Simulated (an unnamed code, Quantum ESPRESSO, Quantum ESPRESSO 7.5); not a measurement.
# Ir chain with one bond drawn out by 0.3 Å: ballistic transmission

Wanted: the transmission near the Fermi level and the conductance of this junction: Ir chain with one bond drawn out by 0.3 Å.

Method: plane-wave DFT, PBE, GBRV ultrasoft pseudopotentials (cross-check by the unnamed code with PAW datasets), in Quantum ESPRESSO 7.5.

### 1. Starting point

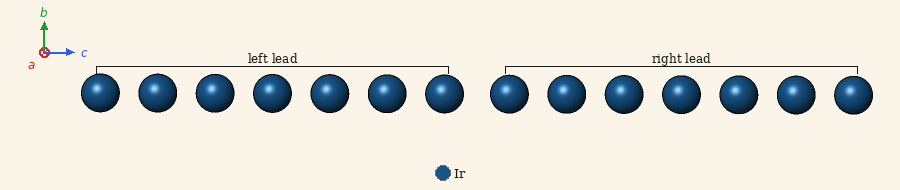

The cell as given, from the side, with the c axis across the page (iridium blue).

The cell holds 14 atoms: 14 Ir. Cell: a = 7.500 Å, b = 7.500 Å, c = 32.500 Å, α = 90.0°, β = 90.0°, γ = 90.0°. Regions: left lead, 7 atoms (7 Ir); right lead, 7 atoms (7 Ir). Vacuum lies along a and b. The structure is stacked along c, and the current runs across the ab planes.

### 2. SCF with pw.x

One periodic cell holds a stretch of lead, the junction and more lead; the atoms stay as built.

The input, scf.in:

```
&control
  prefix = 'scf'
  outdir = './out'
  pseudo_dir = './pseudo'
  calculation = 'scf'
  tprnfor = .true.
/
&system
  ibrav = 0
  nat = 14
  ntyp = 1
  ecutwfc = 34
  ecutrho = 170
  occupations = 'smearing'
  smearing = 'mv'
  degauss = 0.01
/
&electrons
  conv_thr = 1e-07
  mixing_beta = 0.25
  electron_maxstep = 120
  mixing_mode = 'local-TF'
/
ATOMIC_SPECIES
  Ir  192.2170  ir_pbe_v1.2.uspp.F.UPF
CELL_PARAMETERS angstrom
  7.50000000000000 0.00000000000000 0.00000000000000
  0.00000000000000 7.50000000000000 0.00000000000000
  0.00000000000000 0.00000000000000 32.49999999999999
ATOMIC_POSITIONS crystal
  Ir  0.500000000000 0.500000000000 0.000000000000
  Ir  0.500000000000 0.500000000000 0.070769230769
  Ir  0.500000000000 0.500000000000 0.141538461538
  Ir  0.500000000000 0.500000000000 0.212307692308
  Ir  0.500000000000 0.500000000000 0.283076923077
  Ir  0.500000000000 0.500000000000 0.353846153846
  Ir  0.500000000000 0.500000000000 0.424615384615
  Ir  0.500000000000 0.500000000000 0.504615384615
  Ir  0.500000000000 0.500000000000 0.575384615385
  Ir  0.500000000000 0.500000000000 0.646153846154
  Ir  0.500000000000 0.500000000000 0.716923076923
  Ir  0.500000000000 0.500000000000 0.787692307692
  Ir  0.500000000000 0.500000000000 0.858461538462
  Ir  0.500000000000 0.500000000000 0.929230769231
K_POINTS automatic
  1 1 3 0 0 0
```

Launch:

```
$ OMP_NUM_THREADS=1 mpirun -n 4 pw.x -nk 1 -in scf.in > scf.out
```

The log of the run:

```text
Program PWSCF v.7.5 starts
[citation notice left out]

     Parallel version (MPI & OpenMP), running on       4 processor cores
     Number of MPI processes:                 4
     Threads/MPI process:                     1

     MPI processes distributed on     1 nodes
[...]
Current dimensions of program PWSCF are:
     Max number of different atomic species (ntypx) = 10
     Max number of k-points (npk) =  40000
     Max angular momentum in pseudopotentials (lmaxx) =  4
     Message from routine setup:
     using ibrav=0 with symmetry is DISCOURAGED, use correct ibrav instead

     R & G space division:  proc/nbgrp/npool/nimage =       4
     Subspace diagonalization in iterative solution of the eigenvalue problem:
     a serial algorithm will be used

     Parallelization info
     --------------------
     sticks:   dense  smooth     PW     G-vecs:    dense   smooth      PW
     Min         677     544    138               115425    82606   10530
     Max         678     545    139               115450    82617   10541
     Sum        2709    2177    553               461731   330443   42139

     Using Slab Decomposition

     bravais-lattice index     =            0
     lattice parameter (alat)  =      14.1729  a.u.
     unit-cell volume          =   12336.7990 (a.u.)^3
     number of atoms/cell      =           14
     number of atomic types    =            1
     number of electrons       =       210.00
     number of Kohn-Sham states=          126
     kinetic-energy cutoff     =      34.0000  Ry
     charge density cutoff     =     170.0000  Ry
     scf convergence threshold =      1.0E-07
     mixing beta               =       0.2500
     number of iterations used =            8  local-TF  mixing
     Exchange-correlation= SLA  PW   PBE  PBE
                           (   1   4   3   4   0   0   0)

     celldm(1)=  14.172946  celldm(2)=   0.000000  celldm(3)=   0.000000
     celldm(4)=   0.000000  celldm(5)=   0.000000  celldm(6)=   0.000000

     crystal axes: (cart. coord. in units of alat)
               a(1) = (   1.000000   0.000000   0.000000 )
               a(2) = (   0.000000   1.000000   0.000000 )
               a(3) = (   0.000000   0.000000   4.333333 )

     reciprocal axes: (cart. coord. in units 2 pi/alat)
               b(1) = (  1.000000  0.000000  0.000000 )
               b(2) = (  0.000000  1.000000  0.000000 )
               b(3) = (  0.000000  0.000000  0.230769 )

     PseudoPot. # 1 for Ir read from file:
     ./pseudo/ir_pbe_v1.2.uspp.F.UPF
     Pseudo is Ultrasoft + core correction, Zval = 15.0
     Generated by new atomic code, or converted to UPF format
     Using radial grid of  983 points,  7 beta functions with:
                l(1) =   0
                l(2) =   0
                l(3) =   1
                l(4) =   1
                l(5) =   1
                l(6) =   2
                l(7) =   2
     Q(r) pseudized with  8 coefficients,  rinner =    1.400   1.400   1.400
                                                       1.400   1.400

     atomic species   valence    mass     pseudopotential
     Ir               15.00   192.21700     Ir( 1.00)

      8 Sym. Ops. (no inversion) found

   Cartesian axes

     site n.     atom                  positions (alat units)
         1        Ir     tau(   1) = (   0.5000000   0.5000000   0.0000000  )
         2        Ir     tau(   2) = (   0.5000000   0.5000000   0.3066667  )
         3        Ir     tau(   3) = (   0.5000000   0.5000000   0.6133333  )
         4        Ir     tau(   4) = (   0.5000000   0.5000000   0.9200000  )
         5        Ir     tau(   5) = (   0.5000000   0.5000000   1.2266667  )
         6        Ir     tau(   6) = (   0.5000000   0.5000000   1.5333333  )
         7        Ir     tau(   7) = (   0.5000000   0.5000000   1.8400000  )
         8        Ir     tau(   8) = (   0.5000000   0.5000000   2.1866667  )
         9        Ir     tau(   9) = (   0.5000000   0.5000000   2.4933333  )
        10        Ir     tau(  10) = (   0.5000000   0.5000000   2.8000000  )
        11        Ir     tau(  11) = (   0.5000000   0.5000000   3.1066667  )
        12        Ir     tau(  12) = (   0.5000000   0.5000000   3.4133333  )
        13        Ir     tau(  13) = (   0.5000000   0.5000000   3.7200000  )
        14        Ir     tau(  14) = (   0.5000000   0.5000000   4.0266667  )

     number of k points=     2  Marzari-Vanderbilt smearing, width (Ry)=  0.0100
                       cart. coord. in units 2pi/alat
        k(    1) = (   0.0000000   0.0000000   0.0000000), wk =   0.6666667
        k(    2) = (   0.0000000   0.0000000   0.0769231), wk =   1.3333333

     Dense  grid:   461731 G-vectors     FFT dimensions: (  60,  60, 256)

     Smooth grid:   330443 G-vectors     FFT dimensions: (  54,  54, 240)

     Estimated max dynamical RAM per process >     675.53 MB

     Estimated total dynamical RAM >       2.64 GB

     Initial potential from superposition of free atoms

     starting charge     202.9996, renormalised to     210.0000

     negative rho (up, down):  5.231E+00 0.000E+00
     Starting wfcs are  168 randomized atomic wfcs

     total cpu time spent up to now is        3.8 secs

     per-process dynamical memory:   155.3 Mb

     Self-consistent Calculation

     iteration #  1     ecut=    34.00 Ry     beta= 0.25
     Davidson diagonalization with overlap
     ethr =  1.00E-02,  avg # of iterations =  2.0

     negative rho (up, down):  5.227E+00 0.000E+00

     total cpu time spent up to now is       12.7 secs

     total energy              =   -2543.10058241 Ry
     estimated scf accuracy    <      31.18634311 Ry

     iteration #  2     ecut=    34.00 Ry     beta= 0.25
[...]
negative rho (up, down):  5.221E+00 0.000E+00

[...]
total energy              =   -2540.11224002 Ry
     estimated scf accuracy    <      13.74104540 Ry

     iteration #  3     ecut=    34.00 Ry     beta= 0.25
[...]
negative rho (up, down):  5.200E+00 0.000E+00

[...]
total energy              =   -2540.89672951 Ry
     estimated scf accuracy    <       6.84887894 Ry

     iteration #  4     ecut=    34.00 Ry     beta= 0.25
[...]
negative rho (up, down):  5.182E+00 0.000E+00

[...]
total energy              =   -2540.98632206 Ry
     estimated scf accuracy    <       0.63744214 Ry

     iteration #  5     ecut=    34.00 Ry     beta= 0.25
[...]
negative rho (up, down):  5.147E+00 0.000E+00

[...]
total energy              =   -2540.85698366 Ry
     estimated scf accuracy    <       0.00590632 Ry

     iteration # 11     ecut=    34.00 Ry     beta= 0.25
[...]
negative rho (up, down):  4.626E+00 0.000E+00

[...]
total energy              =   -2540.85597258 Ry
     estimated scf accuracy    <       0.00420727 Ry

     iteration # 12     ecut=    34.00 Ry     beta= 0.25
[...]
negative rho (up, down):  4.615E+00 0.000E+00

[...]
total energy              =   -2540.85582492 Ry
     estimated scf accuracy    <       0.00189618 Ry

     iteration # 13     ecut=    34.00 Ry     beta= 0.25
[...]
negative rho (up, down):  4.525E+00 0.000E+00

[...]
total energy              =   -2540.85452384 Ry
     estimated scf accuracy    <       0.00077724 Ry

     iteration # 14     ecut=    34.00 Ry     beta= 0.25
[...]
negative rho (up, down):  4.521E+00 0.000E+00

[...]
total energy              =   -2540.85454306 Ry
     estimated scf accuracy    <       0.00014208 Ry

[...]
iteration # 19     ecut=    34.00 Ry     beta= 0.25
[...]
negative rho (up, down):  4.514E+00 0.000E+00

[...]
total energy              =   -2540.85448308 Ry
     estimated scf accuracy    <       0.00001537 Ry

     iteration # 20     ecut=    34.00 Ry     beta= 0.25
[...]
negative rho (up, down):  4.514E+00 0.000E+00

[...]
total energy              =   -2540.85448364 Ry
     estimated scf accuracy    <       0.00001164 Ry

     iteration # 21     ecut=    34.00 Ry     beta= 0.25
[...]
negative rho (up, down):  4.514E+00 0.000E+00

[...]
total energy              =   -2540.85448266 Ry
     estimated scf accuracy    <       0.00000564 Ry

     iteration # 22     ecut=    34.00 Ry     beta= 0.25
[...]
negative rho (up, down):  4.515E+00 0.000E+00

[...]
total energy              =   -2540.85448384 Ry
     estimated scf accuracy    <       0.00000222 Ry

     iteration # 23     ecut=    34.00 Ry     beta= 0.25
[...]
negative rho (up, down):  4.515E+00 0.000E+00

[...]
total energy              =   -2540.85448409 Ry
     estimated scf accuracy    <       0.00000114 Ry

     iteration # 24     ecut=    34.00 Ry     beta= 0.25
[...]
negative rho (up, down):  4.515E+00 0.000E+00

[...]
total energy              =   -2540.85448419 Ry
     estimated scf accuracy    <       0.00000035 Ry

     iteration # 25     ecut=    34.00 Ry     beta= 0.25
[...]
negative rho (up, down):  4.515E+00 0.000E+00

[...]
total energy              =   -2540.85448409 Ry
     estimated scf accuracy    <       0.00000022 Ry

     iteration # 26     ecut=    34.00 Ry     beta= 0.25
[...]
negative rho (up, down):  4.514E+00 0.000E+00

[...]
End of self-consistent calculation

          k = 0.0000 0.0000 0.0000 ( 41297 PWs)   bands (ev):

   -52.5190 -52.4596 -52.3805 -52.2474 -52.0438 -51.8155 -51.6342 -51.3665
   -51.2048 -50.9029 -50.8980 -50.7053 -50.7053 -50.7047 -50.7047 -50.6764
   -50.6764 -50.6626 -50.6626 -50.6608 -50.6364 -50.6146 -50.6146 -50.5967
   -50.5967 -50.5706 -50.5706 -50.5514 -50.5454 -50.5454 -50.5173 -50.5173
   -50.4654 -50.4654 -50.4523 -50.4523 -50.4450 -50.4450 -50.3207 -50.3207
   -50.2891 -50.2891  -9.4770  -9.1363  -8.8760  -7.9414  -7.6133  -6.7544
    -6.7544  -6.6067  -6.6067  -6.4460  -6.4460  -6.0673  -6.0673  -6.0402
    -5.8075  -5.8075  -5.7997  -5.1571  -5.1571  -4.9161  -4.9161  -4.5013
    -4.4115  -4.3347  -4.0891  -4.0045  -4.0045  -3.9990  -3.9970  -3.9928
    -3.9513  -3.9453  -3.8949  -3.8889  -3.8168  -3.8011  -3.8011  -3.7790
    -3.7739  -3.6769  -3.6719  -3.6418  -3.5473  -3.4883  -3.4844  -3.4191
    -3.3940  -3.3900  -3.1546  -3.1519  -3.0883  -3.0854  -2.8264  -2.8247
    -2.8215  -2.8198  -2.7046  -2.6883  -2.6883  -2.6807  -2.6128  -2.6117
    -2.6041  -2.6031  -2.5633  -2.5633  -2.5281  -2.5273  -2.5025  -2.4178
    -1.9122  -1.8268  -1.6363  -1.4399  -1.4399  -1.2807  -1.2807  -0.6578
    -0.6570  -0.5807  -0.5807   0.6687   0.6687   1.2206

          k = 0.0000 0.0000 0.0769 ( 41298 PWs)   bands (ev):

   -52.5174 -52.4656 -52.3699 -52.2588 -52.0295 -51.8385 -51.6039 -51.4056
   -51.1584 -50.9905 -50.8063 -50.7183 -50.7052 -50.7052 -50.7048 -50.7048
   -50.6764 -50.6764 -50.6627 -50.6627 -50.6145 -50.6145 -50.5971 -50.5968
   -50.5968 -50.5704 -50.5704 -50.5608 -50.5455 -50.5455 -50.5173 -50.5173
   -50.4655 -50.4655 -50.4523 -50.4523 -50.4450 -50.4450 -50.3207 -50.3207
   -50.2891 -50.2891  -9.4550  -9.2296  -8.7047  -8.2361  -7.2338  -6.7484
    -6.7484  -6.6317  -6.6317  -6.5762  -6.3963  -6.3963  -6.1502  -6.1502
    -5.6911  -5.6911  -5.3347  -5.3347  -5.2066  -4.6998  -4.6998  -4.5052
    -4.4706  -4.4086  -4.2847  -4.2825  -4.2825  -4.1495  -3.9972  -3.9910
    -3.9582  -3.9521  -3.8826  -3.8815  -3.8758  -3.7988  -3.7934  -3.6932
    -3.6499  -3.6452  -3.5288  -3.5244  -3.4960  -3.4960  -3.3440  -3.3405
    -3.2911  -3.2189  -3.2156  -3.1406  -3.0458  -3.0458  -3.0189  -3.0176
    -3.0165  -2.9129  -2.9107  -2.7410  -2.7396  -2.7274  -2.6677  -2.6665
    -2.5647  -2.5638  -2.5369  -2.5359  -2.2393  -2.2031  -2.2031  -2.1833
    -2.0261  -1.7590  -1.7590  -1.7532  -1.6545  -1.4692  -1.0030  -1.0030
    -0.6861  -0.6861   0.1700   0.7609   0.7609   0.9908

     the Fermi energy is    -2.5836 ev

!    total energy              =   -2540.85448459 Ry
     estimated scf accuracy    <       0.00000009 Ry
     smearing contrib. (-TS)   =      -0.00682744 Ry
     internal energy E=F+TS    =   -2540.84765715 Ry

     The total energy is F=E-TS. E is the sum of the following terms:
     one-electron contribution =   -2951.28308121 Ry
     hartree contribution      =    1473.83486144 Ry
     xc contribution           =    -701.67549523 Ry
     ewald contribution        =    -361.72394215 Ry

     convergence has been achieved in  26 iterations

     negative rho (up, down):  4.514E+00 0.000E+00

     Forces acting on atoms (cartesian axes, Ry/au):

     atom    1 type  1   force =     0.00000000    0.00000000    0.01315859
     atom    2 type  1   force =     0.00000000    0.00000000    0.00846547
     atom    3 type  1   force =     0.00000000    0.00000000   -0.01844392
     atom    4 type  1   force =     0.00000000    0.00000000   -0.00418604
     atom    5 type  1   force =     0.00000000    0.00000000    0.03180435
     atom    6 type  1   force =     0.00000000    0.00000000    0.00608100
     atom    7 type  1   force =     0.00000000    0.00000000    0.03929310
     atom    8 type  1   force =     0.00000000    0.00000000   -0.03931174
     atom    9 type  1   force =     0.00000000    0.00000000   -0.00607643
     atom   10 type  1   force =     0.00000000    0.00000000   -0.03179464
     atom   11 type  1   force =     0.00000000    0.00000000    0.00419532
     atom   12 type  1   force =     0.00000000    0.00000000    0.01844743
     atom   13 type  1   force =     0.00000000    0.00000000   -0.00846543
     atom   14 type  1   force =     0.00000000    0.00000000   -0.01316705

     Total force =     0.079945     Total SCF correction =     0.000589

[...]
=------------------------------------------------------------------------------=
   JOB DONE.
=------------------------------------------------------------------------------=
```

Wall time 3.5 min (4 MPI ranks of Arm Neoverse V2, shared host); peak memory 2.7 GiB; 14 min of CPU time.

This step gave:

| Item | Value |
| --- | --- |
| free energy | -34570.0864 eV |
| Fermi energy | -2.584 eV |

The program's own clock; routines nest. Time by routine:

```
     routine  wall time (s)  calls
       PWSCF          207.9      1
   electrons            202      1
     c_bands          139.9     26
     cegterg          136.9     52
       h_psi          82.86    154
        fftw           63.2  34510
    vloc_psi          54.93    154
    sum_band          33.52     26
      calbec          21.01    214
     mix_rho          13.84     26
h_psi:calbec          13.68    154
       s_psi          13.54    154
  add_vuspsi          13.51    154
        newd           13.1     27
```

The run needed 26 iterations to bring the estimated error under 1e-07 Ry; the largest force on any atom, held or free, is 1.01 eV/Å.

(Continued in part 2 of 4.)

[Logs are printed without paths, hosts, clocks, repeated set-up lines and the standing remarks that a program may print on its own settings, such as how far it seeks lower states.]

[Hosts, paths, dates, database ids (printed as entryN), source tags and the programs' standing remarks are cut or masked in the printed files.]

[Maps of the electrostatic potential energy from the unnamed code leave out the sawtooth potential of an applied field or a dipole correction, so their vacuum need not be flat; planar profiles and work functions include it.]
